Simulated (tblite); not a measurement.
## Geometry relaxation, with input and output: C5H4OSe (part 1 of 2)

- system: C5H4OSe
- method: GFN2-xTB geometry optimisation, gas phase (tblite 0.8.0)

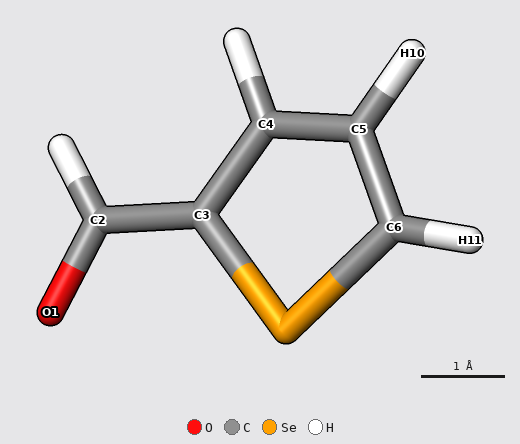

**Figure 1.** The input geometry (stick view, seen at a tilt; atoms are numbered from 1 in the order of the input).

Key numbers:

- outcome: converged
- total energy: −542.3647 eV
- hardware: 1 CPU thread, shared host
- peak memory: 0.18 GiB

Input file:
```
{"job": {"kind": "relax", "xc": "GFN2-xTB", "basis": "xTB"}, "charge": 0, "multiplicity": 1}
O      2.876200     1.317000     0.059200
C      2.240200     0.236500     0.113000
C      0.776100     0.293700     0.023400
C     -0.090800    -0.749500     0.055700
C     -1.408300    -0.573000    -0.031900
C     -1.931600     0.675200    -0.194300
Se    -0.449800     1.820200    -0.207400
H      2.775000    -0.695300     0.249600
H      0.345500    -1.796900     0.192000
H     -2.124800    -1.448600     0.001800
H     -3.002300     0.923300    -0.287000
```

The first line tells a small driver script what to run in tblite; the rest is the geometry in Å.

Launch command:
```bash
OMP_NUM_THREADS=1 python <driver script> task.json out
```

Output:
```
step      E/eV     max force
  0    -541.52931    5.013
  1    -541.88046    3.659
  2    -542.01420    1.490
  3    -542.09421    0.896
  4    -542.18271    1.043
  5    -542.27034    0.690
  6    -542.29584    0.581
  7    -542.31777    0.428
  8    -542.32747    0.309
  9    -542.33607    0.200
 10    -542.33876    0.184
 11    -542.34131    0.208
 12    -542.34410    0.207
 13    -542.34672    0.145
 14    -542.34847    0.127
 15    -542.34995    0.137
 16    -542.35209    0.181
 17    -542.35504    0.213
 18    -542.35775    0.180
 19    -542.35979    0.148
 20    -542.36151    0.120
 21    -542.36288    0.125
 22    -542.36381    0.074
 23    -542.36423    0.044
 24    -542.36440    0.034
 25    -542.36451    0.033
 26    -542.36460    0.025
 27    -542.36464    0.010
 28    -542.36465    0.007
```

Trajectory as extended XYZ (Å, eV, eV/Å), 29 frames, from step=0 to step=28:
```
11
Properties=species:S:1:pos:R:3:forces:R:3 step=0 energy=-541.52931
O     2.8762    1.3170    0.0592   -0.9540  -2.4830   0.1150
C     2.2402    0.2365    0.1130   -0.0570   4.2220  -0.2580
C     0.7761    0.2937    0.0234   -0.5140   0.6410  -0.1970
C    -0.0908   -0.7495    0.0557    3.6040  -3.4210   0.6640
C    -1.4083   -0.5730   -0.0319   -4.7060  -1.6300  -0.2230
C    -1.9316    0.6752   -0.1943    0.7800   0.4180   0.0430
Se   -0.4498    1.8202   -0.2074    0.7830   0.4470   0.0090
H     2.7750   -0.6953    0.2496   -0.2740  -0.4470  -0.0140
H     0.3455   -1.7969    0.1920   -0.6520   1.3040  -0.2030
H    -2.1248   -1.4486    0.0018    0.9140   0.9000  -0.0070
H    -3.0023    0.9233   -0.2870    1.0760   0.0490   0.0710
11
Properties=species:S:1:pos:R:3:forces:R:3 step=1 energy=-541.88046
O     2.8625    1.2815    0.0608    2.1570   2.9510  -0.1640
C     2.2394    0.2969    0.1093   -2.1250  -2.2020   0.1690
C     0.7688    0.3028    0.0206   -1.1030  -0.3160  -0.1190
C    -0.0393   -0.7984    0.0652   -1.5930   0.5530  -0.0520
C    -1.4755   -0.5962   -0.0351    1.6790   0.1690   0.0050
C    -1.9204    0.6812   -0.1936    0.6110  -0.4540   0.1090
Se   -0.4386    1.8266   -0.2073    0.6060   0.0510   0.0350
H     2.7711   -0.7017    0.2494   -0.8570   0.3700  -0.1300
H     0.3362   -1.7783    0.1891    0.3210  -0.7160   0.0750
H    -2.1117   -1.4357    0.0017   -0.5810  -0.6510   0.0340
H    -2.9869    0.9240   -0.2860    0.8860   0.2460   0.0390
11
Properties=species:S:1:pos:R:3:forces:R:3 step=2 energy=-542.01420
O     2.8827    1.3071    0.0593   -0.4840  -0.8690   0.0240
C     2.2179    0.2817    0.1105    0.2960   1.4600  -0.0390
C     0.7568    0.3007    0.0191   -0.5950   0.0070  -0.0960
C    -0.0494   -0.7985    0.0658   -1.1290  -0.0090   0.0090
C    -1.4665   -0.5973   -0.0354    0.9630  -0.2700   0.0210
C    -1.9130    0.6773   -0.1925    0.6010  -0.1630   0.0740
Se   -0.4312    1.8279   -0.2069    0.4980   0.0080   0.0310
H     2.7620   -0.6987    0.2481   -0.8410   0.3850  -0.1210
H     0.3383   -1.7833    0.1895    0.1940  -0.4330   0.0420
H    -2.1160   -1.4408    0.0020   -0.3360  -0.3400   0.0180
H    -2.9762    0.9265   -0.2855    0.8330   0.2240   0.0380
11
Properties=species:S:1:pos:R:3:forces:R:3 step=3 energy=-542.09421
O     2.8847    1.3060    0.0590   -0.3490  -0.3830   0.0000
C     2.2124    0.2960    0.1105   -0.1170   0.7700  -0.0380
C     0.7429    0.2999    0.0170   -0.1950   0.1660  -0.0600
C    -0.0698   -0.7989    0.0662    0.4290  -0.6490   0.1380
C    -1.4489   -0.6017   -0.0352   -0.6380  -0.5540  -0.0270
C    -1.9010    0.6733   -0.1909    0.6200   0.0420   0.0480
Se   -0.4207    1.8286   -0.2063    0.3260  -0.0650   0.0260
H     2.7459   -0.6919    0.2457   -0.8120   0.3650  -0.1050
H     0.3420   -1.7917    0.1903   -0.0280   0.0410  -0.0130
H    -2.1228   -1.4479    0.0024    0.0130   0.0750  -0.0030
H    -2.9594    0.9309   -0.2847    0.7530   0.1940   0.0350
11
Properties=species:S:1:pos:R:3:forces:R:3 step=4 energy=-542.18271
O     2.8878    1.3077    0.0582   -0.3720   0.0020  -0.0200
C     2.1964    0.3176    0.1102   -0.2940   0.1390  -0.0480
C     0.7228    0.3020    0.0135    0.2050   0.0350   0.0220
C    -0.0796   -0.8139    0.0699    0.9750  -0.3580   0.0970
C    -1.4465   -0.6174   -0.0359   -0.8840  -0.2250  -0.0360
C    -1.8757    0.6695   -0.1882    0.4680   0.0190   0.0270
Se   -0.4025    1.8286   -0.2052    0.0760  -0.1620   0.0170
H     2.7131   -0.6782    0.2412   -0.7290   0.2920  -0.0740
H     0.3449   -1.7989    0.1907    0.0070  -0.0090   0.0050
H    -2.1291   -1.4536    0.0028   -0.0370   0.0560  -0.0120
H    -2.9262    0.9392   -0.2831    0.5850   0.2120   0.0210
11
Properties=species:S:1:pos:R:3:forces:R:3 step=5 energy=-542.27034
O     2.8853    1.3134    0.0564   -0.4620   0.3810  -0.0400
C     2.1655    0.3488    0.1087   -0.2560  -0.4700  -0.0600
C     0.6982    0.3030    0.0092    0.6680  -0.1190   0.1230
C    -0.0786   -0.8360    0.0760    0.6310   0.0120  -0.0260
C    -1.4529   -0.6396   -0.0375   -0.1390  -0.0010   0.0430
C    -1.8303    0.6624   -0.1836   -0.0110   0.0660  -0.0270
Se   -0.3751    1.8249   -0.2032   -0.2290  -0.1010  -0.0100
H     2.6502   -0.6529    0.2333   -0.4590   0.0390  -0.0060
H     0.3513   -1.8137    0.1920    0.1080  -0.0970   0.0330
H    -2.1423   -1.4642    0.0032   -0.1190   0.0300  -0.0240
H    -2.8659    0.9564   -0.2805    0.2680   0.2590  -0.0050
11
Properties=species:S:1:pos:R:3:forces:R:3 step=6 energy=-542.29584
O     2.8759    1.3185    0.0554   -0.4490   0.3670  -0.0400
C     2.1544    0.3537    0.1073   -0.0640  -0.3510  -0.0520
C     0.7008    0.3015    0.0098    0.3330  -0.1590   0.1010
C    -0.0724   -0.8420    0.0772    0.3430   0.0890  -0.0550
C    -1.4531   -0.6466   -0.0371    0.1470   0.1110   0.0550
C    -1.8173    0.6614   -0.1827    0.0090  -0.0860  -0.0110
Se   -0.3703    1.8226   -0.2027   -0.1830  -0.0720  -0.0090
H     2.6244   -0.6449    0.2308   -0.2480  -0.1460   0.0230
H     0.3552   -1.8200    0.1929    0.1310  -0.0960   0.0350
H    -2.1485   -1.4672    0.0030   -0.0740   0.0610  -0.0250
H    -2.8437    0.9657   -0.2798    0.0540   0.2820  -0.0220
11
Properties=species:S:1:pos:R:3:forces:R:3 step=7 energy=-542.31777
O     2.8561    1.3284    0.0537   -0.3280   0.2720  -0.0350
C     2.1461    0.3538    0.1047    0.0890  -0.0660  -0.0280
C     0.7084    0.2969    0.0123   -0.1400  -0.0490   0.0290
C    -0.0610   -0.8458    0.0770   -0.0400  -0.0430  -0.0420
C    -1.4491   -0.6506   -0.0354    0.3000  -0.0310   0.0600
C    -1.8051    0.6579   -0.1820   -0.0870  -0.0600  -0.0130
Se   -0.3695    1.8192   -0.2025    0.0070  -0.0330   0.0020
H     2.5970   -0.6418    0.2293    0.0500  -0.3250   0.0470
H     0.3616   -1.8275    0.1945    0.1270  -0.0410   0.0240
H    -2.1549   -1.4680    0.0022    0.0650   0.1500  -0.0210
H    -2.8239    0.9803   -0.2798   -0.0410   0.2270  -0.0240
11
Properties=species:S:1:pos:R:3:forces:R:3 step=8 energy=-542.32747
O     2.8416    1.3367    0.0524   -0.2420   0.1410  -0.0280
C     2.1449    0.3517    0.1032    0.0690   0.0660  -0.0090
C     0.7107    0.2945    0.0141   -0.2410  -0.0080  -0.0070
C    -0.0553   -0.8482    0.0762   -0.1570  -0.0990  -0.0180
C    -1.4437   -0.6528   -0.0336    0.1930   0.0310   0.0260
C    -1.8031    0.6562   -0.1822   -0.0130  -0.1040   0.0040
Se   -0.3700    1.8171   -0.2024    0.0880  -0.0270   0.0080
H     2.5880   -0.6467    0.2297    0.1550  -0.2650   0.0370
H     0.3661   -1.8305    0.1955    0.1240  -0.0290   0.0170
H    -2.1558   -1.4650    0.0015    0.0950   0.1230  -0.0120
H    -2.8177    0.9898   -0.2802   -0.0700   0.1710  -0.0200
11
Properties=species:S:1:pos:R:3:forces:R:3 step=9 energy=-542.33607
O     2.8219    1.3483    0.0506   -0.1290  -0.0180  -0.0170
C     2.1441    0.3498    0.1015   -0.0260   0.0850   0.0200
C     0.7097    0.2919    0.0158   -0.1800  -0.0430  -0.0280
C    -0.0512   -0.8531    0.0751   -0.1450  -0.0800   0.0140
C    -1.4366   -0.6537   -0.0315   -0.0110  -0.0340  -0.0080
C    -1.8013    0.6525   -0.1822   -0.0290   0.0510  -0.0030
Se   -0.3691    1.8142   -0.2022    0.1300  -0.0160   0.0120
H     2.5824   -0.6566    0.2308    0.1960  -0.0390   0.0060
H     0.3732   -1.8340    0.1968    0.1030  -0.0210   0.0080
H    -2.1546   -1.4595    0.0005    0.0890   0.0590  -0.0010
H    -2.8131    1.0027   -0.2811    0.0030   0.0580  -0.0050
11
Properties=species:S:1:pos:R:3:forces:R:3 step=10 energy=-542.33876
O     2.8140    1.3523    0.0497   -0.0940  -0.0460  -0.0120
C     2.1429    0.3495    0.1014   -0.0730   0.0110   0.0260
C     0.7068    0.2902    0.0159   -0.0520  -0.0540  -0.0210
C    -0.0518   -0.8557    0.0750   -0.0860  -0.0900   0.0240
C    -1.4349   -0.6545   -0.0310   -0.0880   0.0680  -0.0280
C    -1.8017    0.6525   -0.1824    0.0370   0.0290   0.0060
Se   -0.3668    1.8130   -0.2019    0.0960  -0.0160   0.0100
H     2.5843   -0.6602    0.2313    0.1620   0.0860  -0.0090
H     0.3771   -1.8354    0.1974    0.0720  -0.0010   0.0030
H    -2.1527   -1.4567    0.0002    0.0240  -0.0180   0.0040
H    -2.8118    1.0076   -0.2814    0.0030   0.0320  -0.0020
11
Properties=species:S:1:pos:R:3:forces:R:3 step=11 energy=-542.34131
O     2.8052    1.3553    0.0486   -0.0630  -0.0300  -0.0080
C     2.1402    0.3491    0.1018   -0.0750  -0.0740   0.0230
C     0.7033    0.2875    0.0156    0.0380  -0.1070  -0.0040
C    -0.0541   -0.8599    0.0754    0.0020  -0.0160   0.0210
C    -1.4350   -0.6535   -0.0311   -0.1140   0.0260  -0.0260
C    -1.8009    0.6529   -0.1823    0.0270   0.0930  -0.0010
Se   -0.3629    1.8116   -0.2015    0.0520  -0.0110   0.0060
H     2.5889   -0.6615    0.2314    0.1110   0.1750  -0.0180
H     0.3821   -1.8366    0.1980    0.0290  -0.0010   0.0010
H    -2.1509   -1.4549    0.0000   -0.0380  -0.0600   0.0040
H    -2.8104    1.0127   -0.2818    0.0320   0.0050   0.0020
11
Properties=species:S:1:pos:R:3:forces:R:3 step=12 energy=-542.34410
O     2.7944    1.3577    0.0473   -0.0420   0.0110  -0.0030
C     2.1360    0.3476    0.1027   -0.0440  -0.1210   0.0070
C     0.6995    0.2821    0.0152    0.1340  -0.0880   0.0150
C    -0.0573   -0.8644    0.0762    0.0380  -0.0100   0.0130
C    -1.4368   -0.6526   -0.0317   -0.0960   0.0480  -0.0200
C    -1.7998    0.6557   -0.1823    0.0500   0.0510   0.0020
Se   -0.3573    1.8099   -0.2009    0.0100  -0.0080   0.0020
H     2.5965   -0.6593    0.2313    0.0600   0.1970  -0.0160
H     0.3880   -1.8382    0.1986   -0.0360   0.0120  -0.0030
H    -2.1496   -1.4542   -0.0001   -0.1090  -0.0910   0.0020
H    -2.8082    1.0183   -0.2821    0.0320   0.0000   0.0020
11
Properties=species:S:1:pos:R:3:forces:R:3 step=13 energy=-542.34672
O     2.7818    1.3603    0.0459   -0.0210   0.0570   0.0010
C     2.1314    0.3450    0.1037    0.0280  -0.0860  -0.0140
C     0.6974    0.2751    0.0149    0.1200  -0.0770   0.0280
C    -0.0607   -0.8698    0.0772    0.0480   0.0420  -0.0040
C    -1.4398   -0.6509   -0.0327   -0.0530  -0.0230  -0.0010
C    -1.7973    0.6589   -0.1823    0.0310   0.0260  -0.0010
Se   -0.3508    1.8080   -0.2002   -0.0030  -0.0120   0.0000
H     2.6053   -0.6538    0.2309    0.0360   0.1390  -0.0050
H     0.3935   -1.8397    0.1992   -0.0950  -0.0030  -0.0030
H    -2.1504   -1.4549   -0.0003   -0.1320  -0.0590  -0.0040
H    -2.8049    1.0245   -0.2824    0.0410  -0.0030   0.0030
11
Properties=species:S:1:pos:R:3:forces:R:3 step=14 energy=-542.34847
O     2.7728    1.3626    0.0450   -0.0090   0.0850   0.0010
C     2.1291    0.3427    0.1041    0.0660  -0.0050  -0.0260
C     0.6974    0.2691    0.0151    0.0790  -0.0180   0.0260
C    -0.0628   -0.8727    0.0779    0.0060   0.0130  -0.0120
C    -1.4427   -0.6507   -0.0333   -0.0080  -0.0360   0.0090
C    -1.7950    0.6615   -0.1822    0.0200  -0.0390   0.0020
Se   -0.3461    1.8065   -0.1997    0.0050  -0.0210   0.0010
H     2.6121   -0.6477    0.2306    0.0490   0.0430   0.0080
H     0.3955   -1.8409    0.1996   -0.1260  -0.0150  -0.0030
H    -2.1532   -1.4563   -0.0004   -0.1170  -0.0120  -0.0080
H    -2.8018    1.0286   -0.2826    0.0350   0.0040   0.0020
11
Properties=species:S:1:pos:R:3:forces:R:3 step=15 energy=-542.34995
O     2.7656    1.3659    0.0443    0.0020   0.0900  -0.0010
C     2.1287    0.3412    0.1039    0.0860   0.0800  -0.0270
C     0.6989    0.2643    0.0158    0.0000   0.0070   0.0160
C    -0.0644   -0.8750    0.0781   -0.0230   0.0070  -0.0160
C    -1.4451   -0.6512   -0.0336    0.0200  -0.0580   0.0170
C    -1.7927    0.6626   -0.1821    0.0020  -0.0630   0.0020
Se   -0.3422    1.8049   -0.1993    0.0180  -0.0330   0.0030
H     2.6184   -0.6422    0.2304    0.0720  -0.0360   0.0150
H     0.3945   -1.8422    0.1998   -0.1300  -0.0440   0.0000
H    -2.1576   -1.4575   -0.0007   -0.0760   0.0430  -0.0110
H    -2.7986    1.0319   -0.2826    0.0300   0.0070   0.0010
```

The GFN2-xTB geometry optimisation behind this (11 atoms in its input) took 0.23 s of wall time on one thread of Arm Neoverse N1. The machine was shared, so the time is rough.
